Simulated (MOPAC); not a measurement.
**Geometry relaxation of CH₅O (charge +2) (part 1 of 2)**

The run: geometry relaxation of CH₅O, charge +2, multiplicity 2. Method and program: RM1, UHF (MOPAC 23.2.5).

The geometry was optimised with RM1.

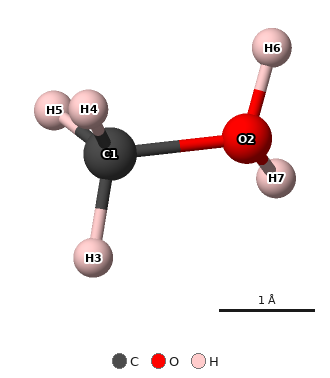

**Figure 1.** The starting structure (ball-and-stick view, seen at a tilt; atoms are numbered from 1 in the order of the input).

Summary:

| quantity | value |
| --- | --- |
| outcome | converged |
| total energy | −17.897465 hartree |
| dispersion energy | 0.000000 hartree |
| heat of formation | 553.14 kcal/mol |
| basis functions | 13 |
| largest force | 0.001 eV/Å |
| ⟨S²⟩ | 0.752 |
| hardware | 1 thread of Arm Neoverse N1, 54 GiB of memory available, shared host |
| peak memory | 0.072 GiB |

Remarks:

MOPAC's energies along a path are heats of formation.

The input (ch5o.mop):
```
RM1 GNORM=0.05 DISP DOUBLET CHARGE=2 CYCLES=300 AUX(PRECISION=9) THREADS=1
CH5O, RM1

C -0.298540 1 -0.422440 1 -0.321274 1
O 0.289634 1 0.487002 1 0.659906 1
H -0.015432 1 -1.443624 1 0.000978 1
H -1.395528 1 -0.294876 1 -0.236579 1
H 0.050136 1 -0.216272 1 -1.349751 1
H 0.064144 1 1.434776 1 0.468508 1
H 1.280227 1 0.422450 1 0.677777 1
```

Launch command:
```bash
mopac ch5o.mop
```

The program's output:
```
MOPAC v23.2.5
RM1 CALCULATION RESULTS

 *  RM1        - The RM1 Hamiltonian to be used
 *  DOUBLET    - SPIN STATE DEFINED AS A DOUBLET
 *
 *
 *
 *                 CHARGE ON SYSTEM = +2
 *
 *
 *
 *  THREADS=1  - MULTI-THREADING NOT USED
 *  CYCLES=    - DO A MAXIMUM OF 300 STEPS
 *  GNORM      - EXIT WHEN GRADIENT NORM DROPS BELOW 0.050
 *  AUX        - OUTPUT AUXILIARY INFORMATION
 *  DISP       - PRINT DISPERSION AND HYDROGEN BOND ENERGIES
RM1 GNORM=0.05 DISP DOUBLET CHARGE=2 CYCLES=300 AUX(PRECISION=9) THREADS=1
 CH5O, RM1

   ATOM   CHEMICAL          X               Y               Z
  NUMBER   SYMBOL      (ANGSTROMS)     (ANGSTROMS)     (ANGSTROMS)

     1       C         -0.29854000  *  -0.42244000  *  -0.32127400  *
     2       O          0.28963400  *   0.48700200  *   0.65990600  *
     3       H         -0.01543200  *  -1.44362400  *   0.00097800  *
     4       H         -1.39552800  *  -0.29487600  *  -0.23657900  *
     5       H          0.05013600  *  -0.21627200  *  -1.34975100  *
     6       H          0.06414400  *   1.43477600  *   0.46850800  *
     7       H          1.28022700  *   0.42245000  *   0.67777700  *

          CARTESIAN COORDINATES

    NO.       ATOM           X           Y           Z

     1         C         -0.2985     -0.4224     -0.3213
     2         O          0.2896      0.4870      0.6599
     3         H         -0.0154     -1.4436      0.0010
     4         H         -1.3955     -0.2949     -0.2366
     5         H          0.0501     -0.2163     -1.3498
     6         H          0.0641      1.4348      0.4685
     7         H          1.2802      0.4225      0.6778

           Empirical Formula: C H5 O  =     7 atoms

      MOLECULAR POINT GROUP   :   Cs

 DOUBLET STATE CALCULATION

          UHF CALCULATION, NO. OF ALPHA ELECTRONS =    7
                           NO. OF BETA  ELECTRONS =    6

          Geometry optimization using EF

          DIAGONAL MATRIX USED AS START HESSIAN
```

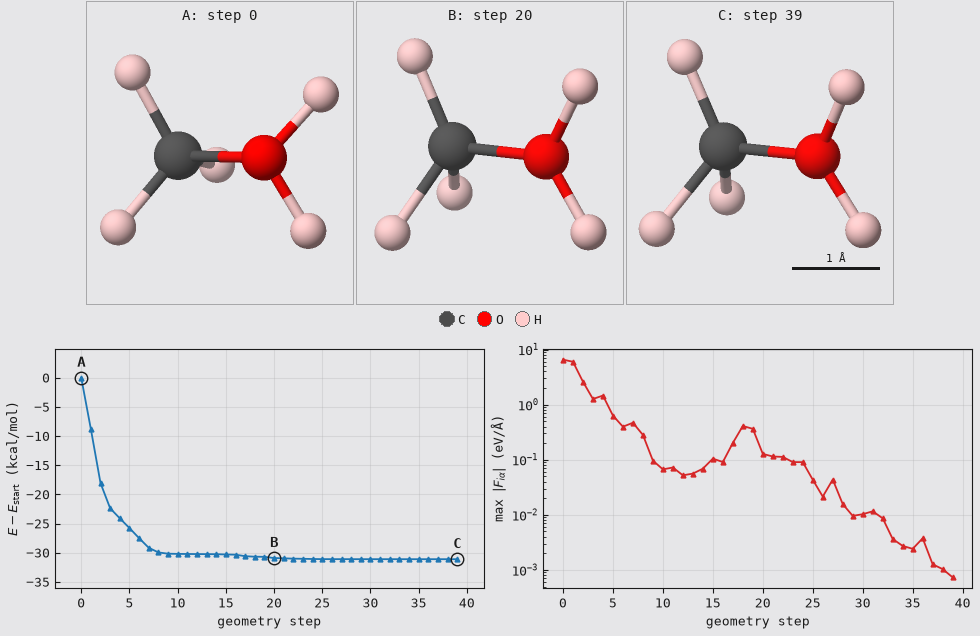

**Figure 2.** Frames of the relaxation (ball-and-stick view, seen at a tilt) above the curves, on which the letters mark them (steps are counted from 0).

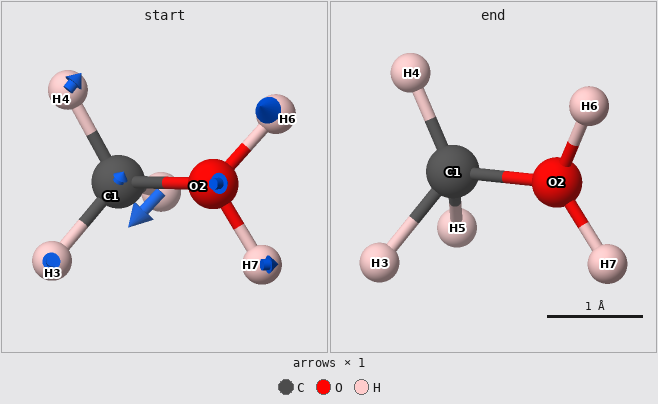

**Figure 3.** Before (left) and after (right) the relaxation, at one scale (ball-and-stick view, seen at a tilt). The blue arrows give the displacements, at true length. After 39 geometry steps the energy has fallen by 31.1 kcal/mol. Largest force component: 6.6 eV/Å at the start, 0.00073 eV/Å at the end. The atom that moves furthest after the best rigid fit is H5 (0.51 Å). Largest moves by element: H 0.51 Å, O 0.25 Å, C 0.14 Å. Among the contacts that change: C1–H3 1.108 → 1.230 Å, C1–O2 1.461 → 1.366 Å, O2–H6 0.993 → 1.026 Å, O2–H7 0.993 → 1.019 Å. Among the angles that change: H3–C1–H5 111.2° → 68.5°, C1–O2–H7 111.9° → 124.6°, O2–C1–H3 106.0° → 116.7°. (Atoms are counted from 1 in the order of the input.)

```
 CYCLE:     1 TIME:   0.000 TIME LEFT:  2.00D  GRAD.:   210.532 HEAT:  584.2355
 CYCLE:     2 TIME:   0.004 TIME LEFT:  2.00D  GRAD.:   256.080 HEAT:  575.4245
 CYCLE:     3 TIME:   0.000 TIME LEFT:  2.00D  GRAD.:   102.139 HEAT:  566.1777
 CYCLE:     4 TIME:   0.000 TIME LEFT:  2.00D  GRAD.:    54.758 HEAT:  561.8582
 CYCLE:     5 TIME:   0.004 TIME LEFT:  2.00D  GRAD.:    57.228 HEAT:  560.1428
 CYCLE:     6 TIME:   0.000 TIME LEFT:  2.00D  GRAD.:    29.846 HEAT:  558.4759
 CYCLE:     7 TIME:   0.004 TIME LEFT:  2.00D  GRAD.:    22.377 HEAT:  556.7446
 CYCLE:     8 TIME:   0.000 TIME LEFT:  2.00D  GRAD.:    22.285 HEAT:  555.0955
 CYCLE:     9 TIME:   0.000 TIME LEFT:  2.00D  GRAD.:    13.442 HEAT:  554.2994
 CYCLE:    10 TIME:   0.004 TIME LEFT:  2.00D  GRAD.:     5.140 HEAT:  554.0779
 CYCLE:    11 TIME:   0.000 TIME LEFT:  2.00D  GRAD.:     3.135 HEAT:  554.0460
 CYCLE:    12 TIME:   0.000 TIME LEFT:  2.00D  GRAD.:     3.358 HEAT:  554.0295
 CYCLE:    13 TIME:   0.000 TIME LEFT:  2.00D  GRAD.:     2.185 HEAT:  554.0173
 CYCLE:    14 TIME:   0.004 TIME LEFT:  2.00D  GRAD.:     2.419 HEAT:  554.0056
 CYCLE:    15 TIME:   0.000 TIME LEFT:  2.00D  GRAD.:     2.897 HEAT:  553.9932
 CYCLE:    16 TIME:   0.000 TIME LEFT:  2.00D  GRAD.:     6.446 HEAT:  553.9459
 CYCLE:    17 TIME:   0.004 TIME LEFT:  2.00D  GRAD.:     5.060 HEAT:  553.9114
 CYCLE:    18 TIME:   0.000 TIME LEFT:  2.00D  GRAD.:    10.968 HEAT:  553.6502
 CYCLE:    19 TIME:   0.004 TIME LEFT:  2.00D  GRAD.:    15.562 HEAT:  553.5646
 CYCLE:    20 TIME:   0.000 TIME LEFT:  2.00D  GRAD.:    16.393 HEAT:  553.5442
 CYCLE:    21 TIME:   0.000 TIME LEFT:  2.00D  GRAD.:     5.598 HEAT:  553.3329
 CYCLE:    22 TIME:   0.000 TIME LEFT:  2.00D  GRAD.:     4.458 HEAT:  553.2874
 CYCLE:    23 TIME:   0.004 TIME LEFT:  2.00D  GRAD.:     4.868 HEAT:  553.2303
 CYCLE:    24 TIME:   0.000 TIME LEFT:  2.00D  GRAD.:     4.183 HEAT:  553.2047
 CYCLE:    25 TIME:   0.000 TIME LEFT:  2.00D  GRAD.:     3.243 HEAT:  553.1703
 CYCLE:    26 TIME:   0.004 TIME LEFT:  2.00D  GRAD.:     1.957 HEAT:  553.1483
 CYCLE:    27 TIME:   0.000 TIME LEFT:  2.00D  GRAD.:     0.952 HEAT:  553.1435
 CYCLE:    28 TIME:   0.000 TIME LEFT:  2.00D  GRAD.:     1.981 HEAT:  553.1447
 CYCLE:    29 TIME:   0.004 TIME LEFT:  2.00D  GRAD.:     0.710 HEAT:  553.1406
 CYCLE:    30 TIME:   0.000 TIME LEFT:  2.00D  GRAD.:     0.573 HEAT:  553.1400
 CYCLE:    31 TIME:   0.000 TIME LEFT:  2.00D  GRAD.:     0.493 HEAT:  553.1394
 CYCLE:    32 TIME:   0.000 TIME LEFT:  2.00D  GRAD.:     0.617 HEAT:  553.1379
 CYCLE:    33 TIME:   0.004 TIME LEFT:  2.00D  GRAD.:     0.467 HEAT:  553.1375
 CYCLE:    34 TIME:   0.000 TIME LEFT:  2.00D  GRAD.:     0.231 HEAT:  553.1368
 CYCLE:    35 TIME:   0.000 TIME LEFT:  2.00D  GRAD.:     0.142 HEAT:  553.1365
 CYCLE:    36 TIME:   0.004 TIME LEFT:  2.00D  GRAD.:     0.114 HEAT:  553.1364
 CYCLE:    37 TIME:   0.000 TIME LEFT:  2.00D  GRAD.:     0.161 HEAT:  553.1364
 CYCLE:    38 TIME:   0.000 TIME LEFT:  2.00D  GRAD.:     0.061 HEAT:  553.1364
 CYCLE:    39 TIME:   0.000 TIME LEFT:  2.00D  GRAD.:     0.052 HEAT:  553.1363
 CYCLE:    40 TIME:   0.004 TIME LEFT:  2.00D  GRAD.:     0.030 HEAT:  553.1363

     GRADIENT =  0.02960 IS LESS THAN CUTOFF =  0.05000

 -------------------------------------------------------------------------------
 RM1 GNORM=0.05 DISP DOUBLET CHARGE=2 CYCLES=300 AUX(PRECISION=9) THREADS=1
 CH5O, RM1

     GEOMETRY OPTIMISED USING EIGENVECTOR FOLLOWING (EF).
     SCF FIELD WAS ACHIEVED

                              RM1 CALCULATION

          FINAL HEAT OF FORMATION =        553.13629 KCAL/MOL =    2314.32226 KJ/MOL

          TOTAL ENERGY            =     -11230.82856 KCAL/MOL = ELECTRONIC ENERGY + CORE-CORE REPULSION
          ENERGY OF ATOMS         =      11783.96486 KCAL/MOL
                              SUM =        553.13629 KCAL/MOL
          DISPERSION ENERGY       =          0.00000 KCAL/MOL
                              SUM =        553.13629 KCAL/MOL = FINAL HEAT OF FORMATION

          TOTAL ENERGY            =       -487.01482 EV
          ELECTRONIC ENERGY       =      -1156.33385 EV
          CORE-CORE REPULSION     =        669.31903 EV
          COSMO AREA              =         71.68 SQUARE ANGSTROMS
          COSMO VOLUME            =         51.61 CUBIC ANGSTROMS

          GRADIENT NORM           =          0.02960          =       0.01119 PER ATOM
          IONIZATION POTENTIAL    =         25.185808 EV
          ALPHA SOMO LUMO (EV)    =        -25.186-13.554
          BETA  SOMO LUMO (EV)    =        -27.323-15.911
          NO. OF ALPHA ELECTRONS  =          7
          NO. OF BETA  ELECTRONS  =          6
          MOLECULAR WEIGHT        =         33.0499         POINT GROUP:  Cs

          MOLECULAR DIMENSIONS (Angstroms)

            Atom       Atom       Distance
            H     6    H     5     3.07789
            H     7    H     4     2.91939
            H     3    H     5     1.34764

          SCF CALCULATIONS        =         42

          WALL-CLOCK TIME         =      0.062 SECONDS
          COMPUTATION TIME        =      0.062 SECONDS

   ATOM   CHEMICAL          X               Y               Z
  NUMBER   SYMBOL      (ANGSTROMS)     (ANGSTROMS)     (ANGSTROMS)

     1       C         -0.35028301  *  -0.34316597  *  -0.25980674  *
     2       O          0.34576773  *   0.53499038  *   0.52151032  *
     3       H         -0.02425575  *  -1.52735058  *  -0.18671758  *
     4       H         -1.45368802  *  -0.10002845  *  -0.31887125  *
     5       H          0.20380201  *  -0.72379373  *  -1.29268252  *
     6       H         -0.13306342  *   1.31218552  *   0.99089249  *
     7       H          1.34572416  *   0.47658477  *   0.70752057  *

                             CARTESIAN COORDINATES

   1    C       -0.350283014    -0.343165973    -0.259806741
   2    O        0.345767734     0.534990378     0.521510318
   3    H       -0.024255754    -1.527350576    -0.186717583
   4    H       -1.453688022    -0.100028450    -0.318871249
   5    H        0.203802013    -0.723793728    -1.292682519
   6    H       -0.133063420     1.312185521     0.990892490
   7    H        1.345724161     0.476584768     0.707520572

           Empirical Formula: C H5 O  =     7 atoms

      MOLECULAR POINT GROUP   :   Cs

          ALPHA EIGENVALUES
 -53.35863 -41.39553 -34.57340 -33.31005 -30.44959 -27.65501 -25.18581 -13.55360
 -11.75547 -11.05752  -9.39418  -8.76800  -8.54319

           BETA EIGENVALUES
 -52.84506 -40.53557 -34.40939 -32.98781 -29.16554 -27.32324 -15.91123 -13.24670
 -10.74068 -10.69446  -9.28837  -8.56601  -8.45667

              NET ATOMIC CHARGES AND DIPOLE CONTRIBUTIONS

  ATOM NO.   TYPE          CHARGE      No. of ELECS.   s-Pop       p-Pop
    1          C           0.120074        3.8799     1.25252     2.62740
    2          O          -0.126830        6.1268     1.64779     4.47904
    3          H           0.381616        0.6184     0.61838
    4          H           0.287102        0.7129     0.71290
    5          H           0.383998        0.6160     0.61600
    6          H           0.487033        0.5130     0.51297
    7          H           0.467007        0.5330     0.53299
 DIPOLE           X         Y         Z       TOTAL
 POINT-CHG.     0.254    -1.783    -1.218     2.174
 HYBRID         0.510     0.132     0.218     0.570
 SUM            0.765    -1.651    -1.000     2.076

          ATOMIC ORBITAL ELECTRON POPULATIONS

     Atom    s        px        py        pz
    1  C   1.25252   1.02505   0.82657   0.77579
    2  O   1.64779   1.37040   1.48512   1.62352
    3  H   0.61838
    4  H   0.71290
    5  H   0.61600
    6  H   0.51297
    7  H   0.53299

                    (SZ)    =    0.500000
                    (S**2)  =    0.752234

          ATOMIC ORBITAL SPIN POPULATIONS

    Atom   Total    s     px     py     pz
         Atomic
    1  C  0.5277  0.008  0.020  0.169  0.330
    2  O  0.1634  0.007  0.008  0.051  0.097
    3  H  0.1721  0.172
    4  H -0.0248 -0.025
    5  H  0.1759  0.176
    6  H -0.0082 -0.008
    7  H -0.0061 -0.006

 *                    *
 * JOB ENDED NORMALLY *
 *                    *

 TOTAL JOB TIME:             0.06 SECONDS

 == MOPAC DONE ==
```

Trajectory as extended XYZ (Å, eV, eV/Å), 30 of the 40 frames kept, from step=0 to step=39:
```
7
Properties=species:S:1:pos:R:3:forces:R:3 step=0 energy=25.33485
C    -0.2985   -0.4224   -0.3213    0.3696   1.8052   6.5522
O     0.2896    0.4870    0.6599   -1.0697  -1.9979  -3.4439
H    -0.0154   -1.4436    0.0010    1.0099  -1.3802  -0.5504
H    -1.3955   -0.2949   -0.2366   -1.3839   0.6145  -0.9611
H     0.0501   -0.2163   -1.3498    0.4753  -0.0571  -3.0251
H     0.0641    1.4348    0.4685   -0.5500   1.2146   0.5681
H     1.2802    0.4224    0.6778    1.1489  -0.1991   0.8603
7
Properties=species:S:1:pos:R:3:forces:R:3 step=1 energy=24.95277
C    -0.2766   -0.3746   -0.2026   -3.4003  -4.9690  -3.9636
O     0.2649    0.4407    0.5841    4.2017   5.9932   3.8362
H     0.0041   -1.4674   -0.0348    0.5002  -0.3261  -0.3957
H    -1.4100   -0.2841   -0.2832   -0.3614   0.3449  -0.5579
H     0.0662   -0.2034   -1.4333   -0.5065  -0.6111  -0.1025
H     0.0526    1.4564    0.4939   -0.5986   0.0657   0.5228
H     1.2931    0.4201    0.7109    0.1650  -0.4974   0.6606
7
Properties=species:S:1:pos:R:3:forces:R:3 step=3 energy=24.36448
C    -0.3291   -0.4300   -0.2173    1.2656   0.2038   0.8484
O     0.3175    0.5016    0.5868   -0.6398  -0.1376  -1.0586
H     0.0402   -1.5294   -0.0781    0.1817   0.5688  -0.2614
H    -1.4329   -0.2744   -0.3381   -0.4444   0.4377  -0.2737
H     0.0392   -0.2385   -1.4556   -0.4193  -0.5231   0.1700
H     0.0234    1.4994    0.5723   -0.0973  -0.3427   0.2747
H     1.3081    0.4131    0.7927    0.1535  -0.2070   0.3006
7
Properties=species:S:1:pos:R:3:forces:R:3 step=4 energy=24.29009
C    -0.3154   -0.4281   -0.2019   -0.8910  -0.3638   0.0223
O     0.3145    0.5063    0.5311    1.4604   0.9106   0.7887
H     0.0536   -1.5182   -0.1165    0.3119   0.1671   0.0173
H    -1.4497   -0.2492   -0.3575    0.2321   0.1863  -0.0691
H     0.0141   -0.2805   -1.3646   -0.1794  -0.4015  -0.8053
H     0.0119    1.4935    0.6485   -0.3647  -0.2974   0.0246
H     1.3131    0.3997    0.8521   -0.5692  -0.2013   0.0216
7
Properties=species:S:1:pos:R:3:forces:R:3 step=5 energy=24.21781
C    -0.3244   -0.4281   -0.1908   -0.2312  -0.1380  -0.4004
O     0.3271    0.5133    0.5346    0.6324   0.4355   0.2821
H     0.0656   -1.5150   -0.1229    0.2159   0.2932   0.0331
H    -1.4496   -0.2463   -0.3735    0.2315   0.2248   0.0286
H     0.0052   -0.3019   -1.4124   -0.3146  -0.4331  -0.1240
H    -0.0011    1.4844    0.6567   -0.2574  -0.2002   0.0842
H     1.3036    0.3961    0.8617   -0.2766  -0.1822   0.0963
```
